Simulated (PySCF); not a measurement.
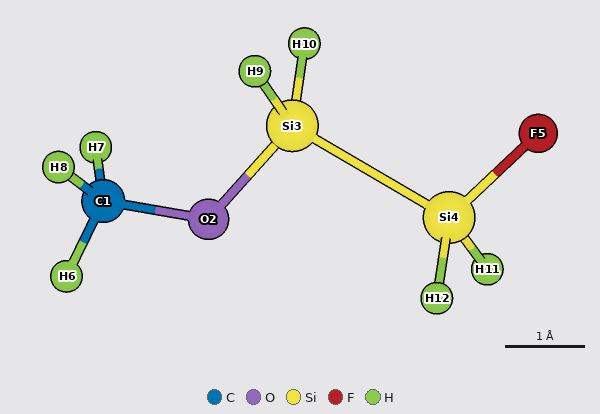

The input geometry of the first run (ball-and-stick view, seen at a tilt; atoms are numbered from 1 in the order of the input).

## Two runs on CH₇FOSi₂

System: CH₇FOSi₂.
Method of the first run: GIAO PBE0/cc-pVDZ NMR shielding, non-relativistic, gas phase (PySCF 2.14.0).

The geometry comes from this level: PBE0-D3(BJ)/def2-SVP. Text and figures count atoms from 1; the logs count them from 0 in places.

### The input, the first run
```
{"job": {"kind": "nmr", "xc": "PBE0", "basis": "cc-pVDZ", "pop": true}, "charge": 0, "multiplicity": 1}
C     -2.231686    -0.297930     0.407636
O     -0.832768    -0.345731     0.474319
Si     0.184535     0.438013    -0.590475
Si     2.322498    -0.136203     0.170337
F      3.420261     0.589974    -0.798424
H     -2.646254    -0.900709     1.229635
H     -2.614156    -0.709710    -0.544694
H     -2.615432     0.733760     0.513280
H     -0.039166     1.920470    -0.562656
H     -0.048542    -0.020434    -1.999218
H      2.548848    -1.610011     0.107516
H      2.551708     0.337005     1.567073
```

The first line tells a small driver script what to run in PySCF; the rest is the geometry in Å.

Hardware: 1 CPU thread, shared host.

### Output (the first run)
```
coarse grid: 10848 points
cycle   1  E = -795.8315254814  dE =  2.611e-01  |g| = 7.934e-01  |ddm| = 5.861e+00
cycle   2  E = -795.6248867762  dE =  2.066e-01  |g| = 1.326e+00  |ddm| = 2.775e+00
cycle   3  E = -795.9469811106  dE = -3.221e-01  |g| = 5.236e-02  |ddm| = 1.686e+00
cycle   4  E = -795.9472876331  dE = -3.065e-04  |g| = 3.953e-02  |ddm| = 1.209e-01
cycle   5  E = -795.9475655146  dE = -2.779e-04  |g| = 8.088e-03  |ddm| = 5.902e-02
cycle   6  E = -795.9475769247  dE = -1.141e-05  |g| = 7.354e-04  |ddm| = 1.300e-02
cycle   7  E = -795.9475771196  dE = -1.949e-07  |g| = 1.898e-04  |ddm| = 3.318e-03
final grid: 95480 points
cycle   8  E = -795.9580261132  dE = -5.830e-06  |g| = 6.507e-03  |ddm| = 2.974e-02
cycle   9  E = -795.9580193305  dE =  6.783e-06  |g| = 8.919e-03  |ddm| = 2.010e-02
cycle  10  E = -795.9580346892  dE = -1.536e-05  |g| = 9.623e-04  |ddm| = 1.136e-02
cycle  11  E = -795.9580349016  dE = -2.123e-07  |g| = 7.140e-05  |ddm| = 1.538e-03
cycle  12  E = -795.9580349026  dE = -1.079e-09  |g| = 2.686e-05  |ddm| = 2.000e-04
cycle  13  E = -795.9580349028  dE = -1.414e-10  |g| = 1.049e-05  |ddm| = 6.463e-05
converged SCF energy = -795.9580349028

GIAO shielding tensors (ppm)
atom      isotropic    diamagn.    paramagn.     s11        s22        s33       span
  0 C      143.111     240.743     -97.632    115.567    117.692    196.073     80.506
  1 O      353.944     389.965     -36.021    308.419    360.861    392.551     84.133
  2 Si     437.170     883.672    -446.502    386.322    400.180    525.010    138.687
  3 Si     411.435     879.671    -468.237    350.431    379.985    503.888    153.456
  4 F      436.925     462.739     -25.814    389.739    440.029    481.007     91.268
  5 H       27.706      28.081      -0.376     23.716     25.437     33.965     10.249
  6 H       27.984      28.641      -0.657     24.262     25.679     34.012      9.750
  7 H       27.984      28.635      -0.651     24.266     25.672     34.013      9.748
  8 H       26.248      30.365      -4.117     23.510     24.702     30.531      7.021
  9 H       26.248      30.368      -4.120     23.521     24.701     30.523      7.002
 10 H       25.853      28.884      -3.031     22.781     25.170     29.609      6.828
 11 H       25.854      28.891      -3.037     22.780     25.176     29.606      6.826
```

The input of the second run differs as follows (lines with − go, lines with + come):
```diff
-"basis": "cc-pVDZ"
+"basis": "pcSseg-0"
```

How does the second run compare with the first run?

The total energy of the second run is 763.6 kcal/mol higher, which measures the change of settings and not a stability. The HOMO goes from −8.10 to −8.04 eV. The LUMO goes from −0.64 to −0.82 eV. The dipole moment goes from 2.10 to 2.50 D. Of all shieldings, the largest change is that of F5, by +53.3 ppm. The number of SCF iterations is the same. The basis functions go from 113 to 67.

### Output (the second run)
```
coarse grid: 10848 points
cycle   1  E = -794.6029845224  dE =  2.162e-01  |g| = 7.819e-01  |ddm| = 3.181e+00
cycle   2  E = -794.4319101467  dE =  1.711e-01  |g| = 1.263e+00  |ddm| = 2.245e+00
cycle   3  E = -794.7152943130  dE = -2.834e-01  |g| = 6.022e-02  |ddm| = 1.493e+00
cycle   4  E = -794.7158772779  dE = -5.830e-04  |g| = 4.124e-02  |ddm| = 1.198e-01
cycle   5  E = -794.7161758761  dE = -2.986e-04  |g| = 9.454e-03  |ddm| = 4.794e-02
cycle   6  E = -794.7161931443  dE = -1.727e-05  |g| = 6.453e-04  |ddm| = 1.123e-02
cycle   7  E = -794.7161932691  dE = -1.248e-07  |g| = 2.125e-04  |ddm| = 1.294e-03
final grid: 95480 points
cycle   8  E = -794.7411145206  dE = -9.464e-06  |g| = 5.225e-03  |ddm| = 1.264e-02
cycle   9  E = -794.7411110010  dE =  3.520e-06  |g| = 7.018e-03  |ddm| = 9.883e-03
cycle  10  E = -794.7411191161  dE = -8.115e-06  |g| = 5.253e-04  |ddm| = 6.119e-03
cycle  11  E = -794.7411191775  dE = -6.149e-08  |g| = 6.547e-05  |ddm| = 6.463e-04
cycle  12  E = -794.7411191782  dE = -6.651e-10  |g| = 4.629e-05  |ddm| = 1.276e-04
cycle  13  E = -794.7411191786  dE = -3.647e-10  |g| = 7.629e-06  |ddm| = 4.217e-05
converged SCF energy = -794.7411191786

GIAO shielding tensors (ppm)
atom      isotropic    diamagn.    paramagn.     s11        s22        s33       span
  0 C      133.168     242.219    -109.051    102.974    106.840    189.690     86.716
  1 O      385.641     402.490     -16.848    286.822    417.385    452.717    165.894
  2 Si     400.632     879.600    -478.968    327.119    335.355    539.422    212.303
  3 Si     366.089     875.923    -509.833    282.194    309.557    506.517    224.323
  4 F      490.214     467.544      22.671    345.612    541.449    583.582    237.969
  5 H       28.650      27.623       1.027     24.013     26.269     35.668     11.656
  6 H       29.494      27.963       1.531     25.326     27.155     36.001     10.675
  7 H       29.495      27.962       1.532     25.329     27.153     36.002     10.673
  8 H       27.341      29.512      -2.171     23.736     25.974     32.313      8.577
  9 H       27.342      29.513      -2.171     23.748     25.970     32.309      8.561
 10 H       26.836      28.769      -1.932     22.815     26.400     31.294      8.478
 11 H       26.836      28.773      -1.936     22.815     26.405     31.289      8.474
```

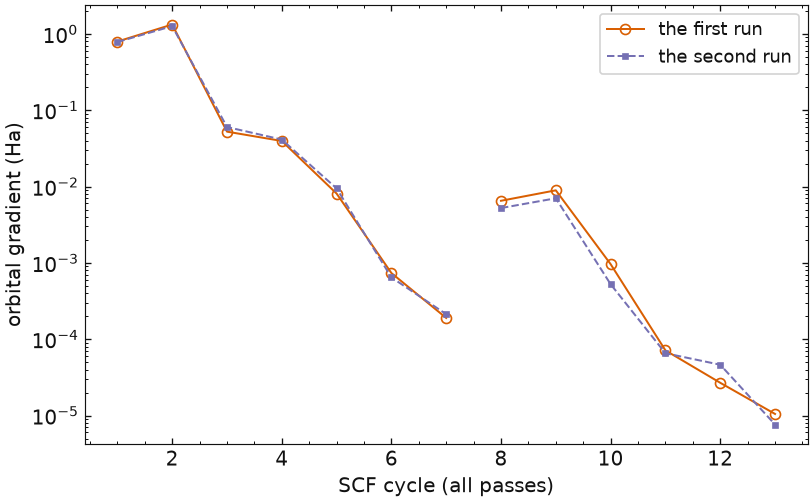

Convergence of the two runs: orbital gradient against the SCF cycle. A break in a curve parts two SCF passes (coarse and final grid). The first run takes 13 cycles in all, and the second run takes 13.

### The two runs side by side

| quantity | the first run | the second run |
| --- | --- | --- |
| outcome | converged | converged |
| total energy (hartree) | −795.958035 | −794.741119 |
| HOMO (eV) | −8.10 | −8.04 |
| LUMO (eV) | −0.64 | −0.82 |
| dipole moment (D) | 2.10 | 2.50 |
| shielding of C1 (ppm) | 143.1 | 133.2 |
| shielding of O2 (ppm) | 353.9 | 385.6 |
| shielding of Si3 (ppm) | 437.2 | 400.6 |
| shielding of Si4 (ppm) | 411.4 | 366.1 |
| shielding of F5 (ppm) | 436.9 | 490.2 |
| shielding of H7 (ppm) | 28.0 | 29.5 |
| shielding of H8 (ppm) | 28.0 | 29.5 |
| SCF iterations | 13 | 13 |
| basis functions | 113 | 67 |
| wall time (shared host) | 17 s | 7.6 s |
